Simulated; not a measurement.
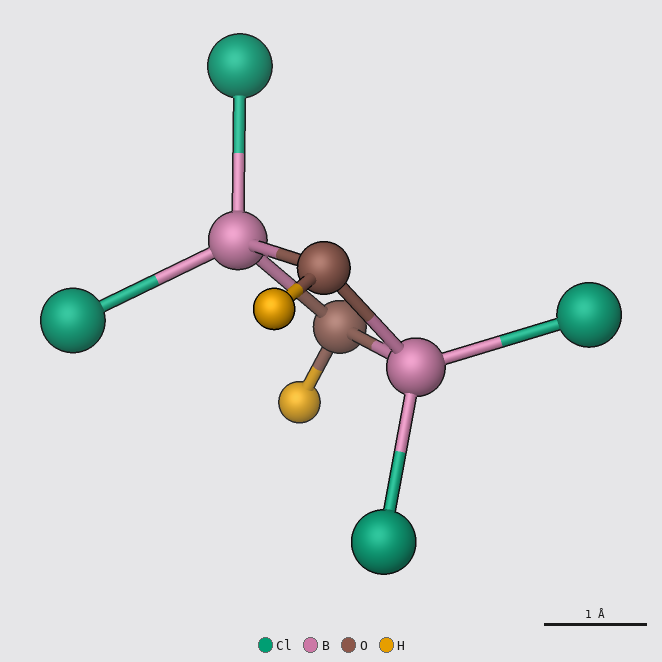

Starting geometry of the run.

Input:

```yaml
crystal:
  periodic: [false, false, false]
  atoms:
    - {symbol: Cl, position_ang: [0.903573, -2.517621, -0.170162]}
    - {symbol: B, position_ang: [-0.081272, -1.090426, 0.217269]}
    - {symbol: Cl, position_ang: [-1.579575, -1.384815, 1.175385]}
    - {symbol: O, position_ang: [0.757131, 0.062398, 0.806115]}
    - {symbol: B, position_ang: [0.347628, 0.990476, -0.355631]}
    - {symbol: Cl, position_ang: [-0.831063, 2.246672, 0.175616]}
    - {symbol: Cl, position_ang: [1.744444, 1.561964, -1.293295]}
    - {symbol: O, position_ang: [-0.356491, -0.210595, -1.019194]}
    - {symbol: H, position_ang: [0.470866, 0.361527, 1.678341]}
    - {symbol: H, position_ang: [-1.292243, -0.070680, -1.211546]}
basis:
  gaussian: {orbitals: "6-31G*"}
hamiltonian: {xc: {name: revPBE}, dispersion: d3bjatm}
md: {timestep: 0.5 fs, n_steps: 50, ensemble: nve, temperature: 500, initial_velocities: maxwell_boltzmann, seed: 496}
```

It was started with:

```sh
dft run in.yaml --threads 4 --pin off --events-out ev --progress --plain --max-ram 11315MiB
```

What the program printed (its end):

```
mean field -55563.58548641 eV, -2041.9241042747 hartree, gradient 2.0e-5 eV, S^2 0.000000; 1 other end points of the search recorded, 0 dependent functions left out
the calculation of the forces begins
reference -55563.58552504 eV, -2041.9241056943 hartree; 48, 48 occupied and 92, 92 virtual orbitals, 1548 factors
md step    50: t =    25.00 fs  T =   294.8 K  F+E_penalty+E_count = -55564.48123400 eV  E_kin = 0.304820 eV  conserved = -55564.17641407 eV  (31 SCF iters, 3 dispersion substeps)
Total energy: -55564.48127263 eV, -2041.9570238109 hartree
Atom 0 at     0.878115    -2.694866    -0.194754 Å, force    -0.311910     0.881258     0.369605 eV/Å
Atom 1 at    -0.055800    -1.163755     0.221004 Å, force    -0.146340    -0.282113    -0.405676 eV/Å
Atom 2 at    -1.560914    -1.385667     1.261039 Å, force     0.245192     0.000154    -0.306817 eV/Å
Atom 3 at     0.767329     0.045597     0.759263 Å, force    -0.008785     0.340525    -0.051678 eV/Å
Atom 4 at     0.300854     1.025400    -0.379992 Å, force     0.261466    -0.036667    -0.366545 eV/Å
Atom 5 at    -0.852234     2.374295     0.123705 Å, force     0.040925    -1.008363    -0.046123 eV/Å
Atom 6 at     1.760370     1.692469    -1.224548 Å, force    -0.283363    -0.407905    -0.127796 eV/Å
Atom 7 at    -0.331171    -0.331515    -1.124195 Å, force    -0.017827     0.595732     1.026789 eV/Å
Atom 8 at     0.572046     0.396533     1.660309 Å, force    -0.097233    -0.357021    -0.128792 eV/Å
Atom 9 at    -1.305200    -0.322485    -1.301681 Å, force     0.317874     0.274400     0.037034 eV/Å
Dipole moment:    -0.288458     0.124348     0.204567 e Å
```

The calculation finished and met its thresholds.

Run time: a run of the calculation behind this (10 atoms in its input) took 67 s (wall time) on 4 threads of Intel Xeon Platinum 8488C. The host was shared, so the time is rough. The program was a development build.
